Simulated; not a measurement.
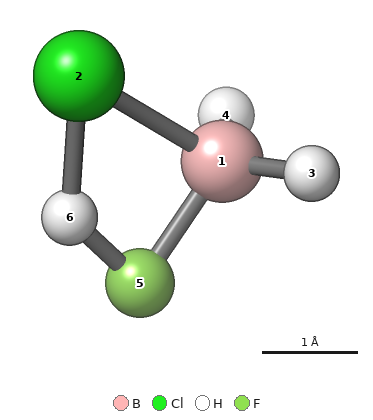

**Figure 1.** The structure as given in the input (ball-and-stick view, seen at a tilt; atoms are numbered from 1 in the order of the input).

**Run report: BH$_{3}$ClF, molecular dynamics (part 1 of 3)**

System: BH$_{3}$ClF.
Method: RKS B3LYP-D4/def2-SVP.

It belongs to a series of runs on one base structure; here: dynamics from the highest image of the converged band. Figures and captions count atoms from 1; the log counts them from 0 in places.

Input file:
```yaml
crystal:
  periodic: [false, false, false]
  atoms:
    - { symbol: B, position_ang: [0.011684, -0.206037, 0.020203] }
    - { symbol: Cl, position_ang: [0.003668, 0.209766, 2.0232] }
    - { symbol: H, position_ang: [1.060795, 0.146932, -0.434458] }
    - { symbol: H, position_ang: [-1.059843, 0.080108, -0.429815] }
    - { symbol: F, position_ang: [0.058082, -1.703089, 0.406386] }
    - { symbol: H, position_ang: [0.045914, -1.25688, 1.495184] }
basis:
  gaussian: { orbitals: def2-SVP }
hamiltonian:
  xc: b3lyp
  dispersion: d4
md:
  timestep: 0.5
  n_steps: 200
  ensemble: nve
  temperature: 300.0
  initial_velocities: maxwell_boltzmann
  seed: 3892
```

Run as:
```bash
dft run input.yaml --threads 1 --pin off --max-ram 2048MiB --backend cpu --events-out ev --progress --plain --runs-dir out
```

What the program printed:
```
Engine: dft, x86_64-unknown-linux-gnu
Functional definition: B3LYP
  parameter a0 = 0.2
  parameter ax = 0.72
  parameter ac = 0.81
  exchange = (1 - a0 - ax)*slater_x + ax*b88_x + a0*exact_x
  correlation = (1 - ac)*vwn_rpa_c + ac*lyp_c
643 factors; integrals over basis functions are off by at most 3.5e-4 eV
mean field evaluation 1: about -15957.6688 eV, gradient 2.2e1 eV
mean field evaluation 2: about -15957.3628 eV, gradient 2.9e1 eV
mean field evaluation 4: about -15958.7250 eV, gradient 9.1e-1 eV
mean field evaluation 8: about -15958.7505 eV, gradient 2.2e-2 eV
mean field -15958.75047672 eV, -586.4732627898 hartree, gradient 1.8e-5 eV, S^2 0.000000; 0 other end points of the search recorded, 0 dependent functions left out
the calculation of the forces begins
reference -15958.75066757 eV, -586.4732698034 hartree; 17, 17 occupied and 44, 44 virtual orbitals, 643 factors
md step     0: t =     0.00 fs  T =   300.0 K  F+E_penalty+E_count = -15958.87595737 eV  E_kin = 0.155112 eV  conserved = -15958.72084537 eV  (24 SCF iters)
these checks for a lower state are left out or cut short: starts, cluster_reference, orbital_swaps, neighbouring_geometries, increment
643 factors; integrals over basis functions are off by at most 3.6e-4 eV
mean field evaluation 16: about -15958.7241 eV, gradient 1.2e-3 eV
mean field -15958.74829464 eV, -586.4731825998 hartree, gradient 2.6e-5 eV, S^2 0.000000; 0 other end points of the search recorded, 0 dependent functions left out
the calculation of the forces begins
reference -15958.74848571 eV, -586.4731896216 hartree; 17, 17 occupied and 44, 44 virtual orbitals, 643 factors
md step     1: t =     0.50 fs  T =   295.8 K  F+E_penalty+E_count = -15958.87374205 eV  E_kin = 0.152919 eV  conserved = -15958.72082295 eV  (30 SCF iters, 3 dispersion substeps)
[... from here on the SCF iterations and repeated set-up lines of each step are left out, up to the last step ...]
md step     2: t =     1.00 fs  T =   284.2 K  F+E_penalty+E_count = -15958.86771807 eV  E_kin = 0.146949 eV  conserved = -15958.72076866 eV  (30 SCF iters, 3 dispersion substeps)
md step     3: t =     1.50 fs  T =   267.0 K  F+E_penalty+E_count = -15958.85872975 eV  E_kin = 0.138034 eV  conserved = -15958.72069543 eV  (30 SCF iters, 3 dispersion substeps)
md step     4: t =     2.00 fs  T =   246.2 K  F+E_penalty+E_count = -15958.84792326 eV  E_kin = 0.127304 eV  conserved = -15958.72061954 eV  (30 SCF iters, 3 dispersion substeps)
md step     5: t =     2.50 fs  T =   224.2 K  F+E_penalty+E_count = -15958.83649188 eV  E_kin = 0.115935 eV  conserved = -15958.72055641 eV  (24 SCF iters, 3 dispersion substeps)
md step     6: t =     3.00 fs  T =   202.9 K  F+E_penalty+E_count = -15958.82543385 eV  E_kin = 0.104918 eV  conserved = -15958.72051628 eV  (23 SCF iters, 3 dispersion substeps)
md step     7: t =     3.50 fs  T =   183.5 K  F+E_penalty+E_count = -15958.81538450 eV  E_kin = 0.094881 eV  conserved = -15958.72050372 eV  (23 SCF iters, 3 dispersion substeps)
md step     8: t =     4.00 fs  T =   166.4 K  F+E_penalty+E_count = -15958.80655175 eV  E_kin = 0.086037 eV  conserved = -15958.72051509 eV  (23 SCF iters, 3 dispersion substeps)
md step     9: t =     4.50 fs  T =   151.3 K  F+E_penalty+E_count = -15958.79876658 eV  E_kin = 0.078225 eV  conserved = -15958.72054177 eV  (23 SCF iters, 3 dispersion substeps)
md step    10: t =     5.00 fs  T =   137.4 K  F+E_penalty+E_count = -15958.79161744 eV  E_kin = 0.071045 eV  conserved = -15958.72057245 eV  (23 SCF iters, 3 dispersion substeps)
md step    11: t =     5.50 fs  T =   123.8 K  F+E_penalty+E_count = -15958.78462870 eV  E_kin = 0.064033 eV  conserved = -15958.72059599 eV  (23 SCF iters, 3 dispersion substeps)
md step    12: t =     6.00 fs  T =   109.9 K  F+E_penalty+E_count = -15958.77743815 eV  E_kin = 0.056834 eV  conserved = -15958.72060371 eV  (23 SCF iters, 3 dispersion substeps)
md step    13: t =     6.50 fs  T =    95.4 K  F+E_penalty+E_count = -15958.76993578 eV  E_kin = 0.049345 eV  conserved = -15958.72059101 eV  (23 SCF iters, 3 dispersion substeps)
md step    14: t =     7.00 fs  T =    80.8 K  F+E_penalty+E_count = -15958.76233618 eV  E_kin = 0.041778 eV  conserved = -15958.72055853 eV  (22 SCF iters, 3 dispersion substeps)
md step    15: t =     7.50 fs  T =    67.0 K  F+E_penalty+E_count = -15958.75516667 eV  E_kin = 0.034654 eV  conserved = -15958.72051251 eV  (23 SCF iters, 3 dispersion substeps)
md step    16: t =     8.00 fs  T =    55.5 K  F+E_penalty+E_count = -15958.74916634 eV  E_kin = 0.028702 eV  conserved = -15958.72046395 eV  (23 SCF iters, 3 dispersion substeps)
md step    17: t =     8.50 fs  T =    47.7 K  F+E_penalty+E_count = -15958.74511010 eV  E_kin = 0.024684 eV  conserved = -15958.72042630 eV  (23 SCF iters, 3 dispersion substeps)
md step    18: t =     9.00 fs  T =    44.8 K  F+E_penalty+E_count = -15958.74359676 eV  E_kin = 0.023185 eV  conserved = -15958.72041135 eV  (23 SCF iters, 3 dispersion substeps)
md step    19: t =     9.50 fs  T =    47.3 K  F+E_penalty+E_count = -15958.74486305 eV  E_kin = 0.024437 eV  conserved = -15958.72042578 eV  (25 SCF iters, 3 dispersion substeps)
md step    20: t =    10.00 fs  T =    54.6 K  F+E_penalty+E_count = -15958.74868543 eV  E_kin = 0.028218 eV  conserved = -15958.72046727 eV  (23 SCF iters, 3 dispersion substeps)
md step    21: t =    10.50 fs  T =    65.5 K  F+E_penalty+E_count = -15958.75441528 eV  E_kin = 0.033890 eV  conserved = -15958.72052533 eV  (23 SCF iters, 3 dispersion substeps)
md step    22: t =    11.00 fs  T =    78.4 K  F+E_penalty+E_count = -15958.76114219 eV  E_kin = 0.040558 eV  conserved = -15958.72058461 eV  (23 SCF iters, 3 dispersion substeps)
md step    23: t =    11.50 fs  T =    91.5 K  F+E_penalty+E_count = -15958.76793548 eV  E_kin = 0.047306 eV  conserved = -15958.72062917 eV  (23 SCF iters, 3 dispersion substeps)
md step    24: t =    12.00 fs  T =   103.4 K  F+E_penalty+E_count = -15958.77408858 eV  E_kin = 0.053440 eV  conserved = -15958.72064846 eV  (22 SCF iters, 3 dispersion substeps)
md step    25: t =    12.50 fs  T =   113.4 K  F+E_penalty+E_count = -15958.77928704 eV  E_kin = 0.058647 eV  conserved = -15958.72063962 eV  (23 SCF iters, 3 dispersion substeps)
md step    26: t =    13.00 fs  T =   121.9 K  F+E_penalty+E_count = -15958.78365515 eV  E_kin = 0.063047 eV  conserved = -15958.72060812 eV  (23 SCF iters, 3 dispersion substeps)
md step    27: t =    13.50 fs  T =   129.8 K  F+E_penalty+E_count = -15958.78767238 eV  E_kin = 0.067107 eV  conserved = -15958.72056569 eV  (23 SCF iters, 3 dispersion substeps)
md step    28: t =    14.00 fs  T =   138.2 K  F+E_penalty+E_count = -15958.79199083 eV  E_kin = 0.071464 eV  conserved = -15958.72052669 eV  (23 SCF iters, 3 dispersion substeps)
md step    29: t =    14.50 fs  T =   148.4 K  F+E_penalty+E_count = -15958.79721052 eV  E_kin = 0.076707 eV  conserved = -15958.72050384 eV  (23 SCF iters, 3 dispersion substeps)
md step    30: t =    15.00 fs  T =   160.9 K  F+E_penalty+E_count = -15958.80367906 eV  E_kin = 0.083174 eV  conserved = -15958.72050468 eV  (30 SCF iters, 3 dispersion substeps)
md step    31: t =    15.50 fs  T =   175.7 K  F+E_penalty+E_count = -15958.81137145 eV  E_kin = 0.090842 eV  conserved = -15958.72052974 eV  (30 SCF iters, 3 dispersion substeps)
md step    32: t =    16.00 fs  T =   192.1 K  F+E_penalty+E_count = -15958.81987888 eV  E_kin = 0.099306 eV  conserved = -15958.72057293 eV  (30 SCF iters, 3 dispersion substeps)
md step    33: t =    16.50 fs  T =   208.6 K  F+E_penalty+E_count = -15958.82850215 eV  E_kin = 0.107878 eV  conserved = -15958.72062372 eV  (30 SCF iters, 3 dispersion substeps)
md step    34: t =    17.00 fs  T =   223.9 K  F+E_penalty+E_count = -15958.83641654 eV  E_kin = 0.115746 eV  conserved = -15958.72067014 eV  (30 SCF iters, 3 dispersion substeps)
md step    35: t =    17.50 fs  T =   236.3 K  F+E_penalty+E_count = -15958.84286196 eV  E_kin = 0.122160 eV  conserved = -15958.72070154 eV  (30 SCF iters, 3 dispersion substeps)
md step    36: t =    18.00 fs  T =   244.9 K  F+E_penalty+E_count = -15958.84731482 eV  E_kin = 0.126604 eV  conserved = -15958.72071090 eV  (30 SCF iters, 3 dispersion substeps)
md step    37: t =    18.50 fs  T =   249.3 K  F+E_penalty+E_count = -15958.84960712 eV  E_kin = 0.128913 eV  conserved = -15958.72069456 eV  (30 SCF iters, 3 dispersion substeps)
md step    38: t =    19.00 fs  T =   250.1 K  F+E_penalty+E_count = -15958.84997804 eV  E_kin = 0.129323 eV  conserved = -15958.72065498 eV  (30 SCF iters, 3 dispersion substeps)
md step    39: t =    19.50 fs  T =   248.4 K  F+E_penalty+E_count = -15958.84904010 eV  E_kin = 0.128441 eV  conserved = -15958.72059951 eV  (25 SCF iters, 3 dispersion substeps)
md step    40: t =    20.00 fs  T =   245.9 K  F+E_penalty+E_count = -15958.84766408 eV  E_kin = 0.127124 eV  conserved = -15958.72054021 eV  (30 SCF iters, 3 dispersion substeps)
md step    41: t =    20.50 fs  T =   244.3 K  F+E_penalty+E_count = -15958.84679044 eV  E_kin = 0.126299 eV  conserved = -15958.72049169 eV  (30 SCF iters, 3 dispersion substeps)
md step    42: t =    21.00 fs  T =   245.1 K  F+E_penalty+E_count = -15958.84720022 eV  E_kin = 0.126732 eV  conserved = -15958.72046833 eV  (30 SCF iters, 3 dispersion substeps)
md step    43: t =    21.50 fs  T =   249.1 K  F+E_penalty+E_count = -15958.84929605 eV  E_kin = 0.128816 eV  conserved = -15958.72047982 eV  (30 SCF iters, 3 dispersion substeps)
md step    44: t =    22.00 fs  T =   256.1 K  F+E_penalty+E_count = -15958.85295762 eV  E_kin = 0.132430 eV  conserved = -15958.72052749 eV  (30 SCF iters, 3 dispersion substeps)
md step    45: t =    22.50 fs  T =   264.8 K  F+E_penalty+E_count = -15958.85752650 eV  E_kin = 0.136923 eV  conserved = -15958.72060333 eV  (30 SCF iters, 3 dispersion substeps)
md step    46: t =    23.00 fs  T =   273.2 K  F+E_penalty+E_count = -15958.86193970 eV  E_kin = 0.141250 eV  conserved = -15958.72069007 eV  (30 SCF iters, 3 dispersion substeps)
md step    47: t =    23.50 fs  T =   279.0 K  F+E_penalty+E_count = -15958.86499591 eV  E_kin = 0.144230 eV  conserved = -15958.72076603 eV  (30 SCF iters, 3 dispersion substeps)
md step    48: t =    24.00 fs  T =   280.2 K  F+E_penalty+E_count = -15958.86569395 eV  E_kin = 0.144885 eV  conserved = -15958.72080903 eV  (30 SCF iters, 3 dispersion substeps)
md step    49: t =    24.50 fs  T =   276.1 K  F+E_penalty+E_count = -15958.86357079 eV  E_kin = 0.142769 eV  conserved = -15958.72080150 eV  (30 SCF iters, 3 dispersion substeps)
md step    50: t =    25.00 fs  T =   267.3 K  F+E_penalty+E_count = -15958.85896055 eV  E_kin = 0.138225 eV  conserved = -15958.72073527 eV  (30 SCF iters, 3 dispersion substeps)
md step    51: t =    25.50 fs  T =   256.2 K  F+E_penalty+E_count = -15958.85309954 eV  E_kin = 0.132483 eV  conserved = -15958.72061615 eV  (30 SCF iters, 3 dispersion substeps)
md step    52: t =    26.00 fs  T =   246.7 K  F+E_penalty+E_count = -15958.84801298 eV  E_kin = 0.127547 eV  conserved = -15958.72046595 eV  (30 SCF iters, 3 dispersion substeps)
md step    53: t =    26.50 fs  T =   243.4 K  F+E_penalty+E_count = -15958.84615350 eV  E_kin = 0.125832 eV  conserved = -15958.72032148 eV  (30 SCF iters, 3 dispersion substeps)
md step    54: t =    27.00 fs  T =   250.7 K  F+E_penalty+E_count = -15958.84982577 eV  E_kin = 0.129600 eV  conserved = -15958.72022538 eV  (30 SCF iters, 3 dispersion substeps)
md step    55: t =    27.50 fs  T =   271.4 K  F+E_penalty+E_count = -15958.86053620 eV  E_kin = 0.140324 eV  conserved = -15958.72021173 eV  (31 SCF iters, 3 dispersion substeps)
md step    56: t =    28.00 fs  T =   306.0 K  F+E_penalty+E_count = -15958.87848772 eV  E_kin = 0.158197 eV  conserved = -15958.72029096 eV  (25 SCF iters, 3 dispersion substeps)
md step    57: t =    28.50 fs  T =   352.0 K  F+E_penalty+E_count = -15958.90243887 eV  E_kin = 0.181996 eV  conserved = -15958.72044309 eV  (30 SCF iters, 3 dispersion substeps)
md step    58: t =    29.00 fs  T =   405.0 K  F+E_penalty+E_count = -15958.93002157 eV  E_kin = 0.209397 eV  conserved = -15958.72062442 eV  (31 SCF iters, 3 dispersion substeps)
md step    59: t =    29.50 fs  T =   459.6 K  F+E_penalty+E_count = -15958.95841699 eV  E_kin = 0.237633 eV  conserved = -15958.72078408 eV  (31 SCF iters, 3 dispersion substeps)
md step    60: t =    30.00 fs  T =   511.1 K  F+E_penalty+E_count = -15958.98514200 eV  E_kin = 0.264260 eV  conserved = -15958.72088152 eV  (31 SCF iters, 3 dispersion substeps)
md step    61: t =    30.50 fs  T =   556.6 K  F+E_penalty+E_count = -15959.00868074 eV  E_kin = 0.287783 eV  conserved = -15958.72089754 eV  (31 SCF iters, 3 dispersion substeps)
md step    62: t =    31.00 fs  T =   595.6 K  F+E_penalty+E_count = -15959.02879366 eV  E_kin = 0.307958 eV  conserved = -15958.72083549 eV  (31 SCF iters, 3 dispersion substeps)
md step    63: t =    31.50 fs  T =   630.0 K  F+E_penalty+E_count = -15959.04647545 eV  E_kin = 0.325759 eV  conserved = -15958.72071683 eV  (30 SCF iters, 3 dispersion substeps)
md step    64: t =    32.00 fs  T =   663.5 K  F+E_penalty+E_count = -15959.06362920 eV  E_kin = 0.343056 eV  conserved = -15958.72057324 eV  (30 SCF iters, 3 dispersion substeps)
md step    65: t =    32.50 fs  T =   700.4 K  F+E_penalty+E_count = -15959.08256889 eV  E_kin = 0.362129 eV  conserved = -15958.72044023 eV  (30 SCF iters, 3 dispersion substeps)
md step    66: t =    33.00 fs  T =   744.8 K  F+E_penalty+E_count = -15959.10545781 eV  E_kin = 0.385106 eV  conserved = -15958.72035143 eV  (30 SCF iters, 3 dispersion substeps)
md step    67: t =    33.50 fs  T =   799.6 K  F+E_penalty+E_count = -15959.13377779 eV  E_kin = 0.413445 eV  conserved = -15958.72033311 eV  (30 SCF iters, 3 dispersion substeps)
md step    68: t =    34.00 fs  T =   865.5 K  F+E_penalty+E_count = -15959.16791158 eV  E_kin = 0.447511 eV  conserved = -15958.72040088 eV  (30 SCF iters, 3 dispersion substeps)
md step    69: t =    34.50 fs  T =   940.6 K  F+E_penalty+E_count = -15959.20690235 eV  E_kin = 0.486346 eV  conserved = -15958.72055628 eV  (29 SCF iters, 3 dispersion substeps)
md step    70: t =    35.00 fs  T =  1020.5 K  F+E_penalty+E_count = -15959.24843841 eV  E_kin = 0.527654 eV  conserved = -15958.72078490 eV  (29 SCF iters, 3 dispersion substeps)
md step    71: t =    35.50 fs  T =  1098.6 K  F+E_penalty+E_count = -15959.28908959 eV  E_kin = 0.568032 eV  conserved = -15958.72105770 eV  (30 SCF iters, 3 dispersion substeps)
md step    72: t =    36.00 fs  T =  1167.1 K  F+E_penalty+E_count = -15959.32479021 eV  E_kin = 0.603460 eV  conserved = -15958.72132975 eV  (30 SCF iters, 3 dispersion substeps)
md step    73: t =    36.50 fs  T =  1218.5 K  F+E_penalty+E_count = -15959.35155252 eV  E_kin = 0.630008 eV  conserved = -15958.72154478 eV  (24 SCF iters, 3 dispersion substeps)
md step    74: t =    37.00 fs  T =  1246.9 K  F+E_penalty+E_count = -15959.36633846 eV  E_kin = 0.644692 eV  conserved = -15958.72164620 eV  (30 SCF iters, 3 dispersion substeps)
md step    75: t =    37.50 fs  T =  1250.1 K  F+E_penalty+E_count = -15959.36792097 eV  E_kin = 0.646326 eV  conserved = -15958.72159483 eV  (30 SCF iters, 3 dispersion substeps)
md step    76: t =    38.00 fs  T =  1230.2 K  F+E_penalty+E_count = -15959.35744666 eV  E_kin = 0.636054 eV  conserved = -15958.72139283 eV  (31 SCF iters, 3 dispersion substeps)
md step    77: t =    38.50 fs  T =  1193.8 K  F+E_penalty+E_count = -15959.33834699 eV  E_kin = 0.617246 eV  conserved = -15958.72110058 eV  (29 SCF iters, 3 dispersion substeps)
md step    78: t =    39.00 fs  T =  1149.9 K  F+E_penalty+E_count = -15959.31538396 eV  E_kin = 0.594560 eV  conserved = -15958.72082406 eV  (30 SCF iters, 3 dispersion substeps)
md step    79: t =    39.50 fs  T =  1107.0 K  F+E_penalty+E_count = -15959.29304283 eV  E_kin = 0.572376 eV  conserved = -15958.72066674 eV  (29 SCF iters, 3 dispersion substeps)
md step    80: t =    40.00 fs  T =  1070.2 K  F+E_penalty+E_count = -15959.27399014 eV  E_kin = 0.553319 eV  conserved = -15958.72067085 eV  (29 SCF iters, 3 dispersion substeps)
md step    81: t =    40.50 fs  T =  1039.9 K  F+E_penalty+E_count = -15959.25844923 eV  E_kin = 0.537658 eV  conserved = -15958.72079158 eV  (29 SCF iters, 3 dispersion substeps)
md step    82: t =    41.00 fs  T =  1013.3 K  F+E_penalty+E_count = -15959.24485302 eV  E_kin = 0.523924 eV  conserved = -15958.72092902 eV  (29 SCF iters, 3 dispersion substeps)
md step    83: t =    41.50 fs  T =   987.0 K  F+E_penalty+E_count = -15959.23132437 eV  E_kin = 0.510335 eV  conserved = -15958.72098934 eV  (29 SCF iters, 3 dispersion substeps)
md step    84: t =    42.00 fs  T =   959.6 K  F+E_penalty+E_count = -15959.21709142 eV  E_kin = 0.496161 eV  conserved = -15958.72093077 eV  (28 SCF iters, 3 dispersion substeps)
md step    85: t =    42.50 fs  T =   933.0 K  F+E_penalty+E_count = -15959.20314891 eV  E_kin = 0.482378 eV  conserved = -15958.72077076 eV  (29 SCF iters, 3 dispersion substeps)
md step    86: t =    43.00 fs  T =   911.9 K  F+E_penalty+E_count = -15959.19203625 eV  E_kin = 0.471474 eV  conserved = -15958.72056274 eV  (29 SCF iters, 3 dispersion substeps)
md step    87: t =    43.50 fs  T =   902.6 K  F+E_penalty+E_count = -15959.18704917 eV  E_kin = 0.466683 eV  conserved = -15958.72036653 eV  (29 SCF iters, 3 dispersion substeps)
md step    88: t =    44.00 fs  T =   911.1 K  F+E_penalty+E_count = -15959.19131886 eV  E_kin = 0.471090 eV  conserved = -15958.72022932 eV  (29 SCF iters, 3 dispersion substeps)
md step    89: t =    44.50 fs  T =   941.7 K  F+E_penalty+E_count = -15959.20706306 eV  E_kin = 0.486885 eV  conserved = -15958.72017811 eV  (29 SCF iters, 3 dispersion substeps)
md step    90: t =    45.00 fs  T =   995.9 K  F+E_penalty+E_count = -15959.23512662 eV  E_kin = 0.514904 eV  conserved = -15958.72022308 eV  (25 SCF iters, 3 dispersion substeps)
md step    91: t =    45.50 fs  T =  1072.3 K  F+E_penalty+E_count = -15959.27478474 eV  E_kin = 0.554422 eV  conserved = -15958.72036306 eV  (29 SCF iters, 3 dispersion substeps)
md step    92: t =    46.00 fs  T =  1166.5 K  F+E_penalty+E_count = -15959.32373933 eV  E_kin = 0.603150 eV  conserved = -15958.72058887 eV  (29 SCF iters, 3 dispersion substeps)
md step    93: t =    46.50 fs  T =  1271.4 K  F+E_penalty+E_count = -15959.37826457 eV  E_kin = 0.657382 eV  conserved = -15958.72088244 eV  (29 SCF iters, 3 dispersion substeps)
md step    94: t =    47.00 fs  T =  1377.6 K  F+E_penalty+E_count = -15959.43351300 eV  E_kin = 0.712300 eV  conserved = -15958.72121308 eV  (29 SCF iters, 3 dispersion substeps)
md step    95: t =    47.50 fs  T =  1474.7 K  F+E_penalty+E_count = -15959.48403152 eV  E_kin = 0.762497 eV  conserved = -15958.72153464 eV  (29 SCF iters, 3 dispersion substeps)
md step    96: t =    48.00 fs  T =  1552.6 K  F+E_penalty+E_count = -15959.52452516 eV  E_kin = 0.802739 eV  conserved = -15958.72178622 eV  (29 SCF iters, 3 dispersion substeps)
md step    97: t =    48.50 fs  T =  1603.2 K  F+E_penalty+E_count = -15959.55083678 eV  E_kin = 0.828935 eV  conserved = -15958.72190207 eV  (29 SCF iters, 3 dispersion substeps)
md step    98: t =    49.00 fs  T =  1623.0 K  F+E_penalty+E_count = -15959.56097566 eV  E_kin = 0.839143 eV  conserved = -15958.72183240 eV  (29 SCF iters, 3 dispersion substeps)
md step    99: t =    49.50 fs  T =  1613.6 K  F+E_penalty+E_count = -15959.55586550 eV  E_kin = 0.834293 eV  conserved = -15958.72157244 eV  (29 SCF iters, 3 dispersion substeps)
md step   100: t =    50.00 fs  T =  1582.5 K  F+E_penalty+E_count = -15959.53938544 eV  E_kin = 0.818197 eV  conserved = -15958.72118871 eV  (29 SCF iters, 3 dispersion substeps)
md step   101: t =    50.50 fs  T =  1540.6 K  F+E_penalty+E_count = -15959.51736742 eV  E_kin = 0.796573 eV  conserved = -15958.72079466 eV  (29 SCF iters, 3 dispersion substeps)
md step   102: t =    51.00 fs  T =  1499.3 K  F+E_penalty+E_count = -15959.49574816 eV  E_kin = 0.775218 eV  conserved = -15958.72052973 eV  (29 SCF iters, 3 dispersion substeps)
md step   103: t =    51.50 fs  T =  1466.1 K  F+E_penalty+E_count = -15959.47851691 eV  E_kin = 0.758045 eV  conserved = -15958.72047201 eV  (29 SCF iters, 3 dispersion substeps)
```

The B3LYP-D4/def2-SVP dynamics run behind this (6 atoms in its input) needed 1.9 min of wall time on one thread of AMD EPYC 9B45 (Zen 5), with a peak memory of 0.13 GiB. The host was shared with other jobs. The program was a development build.
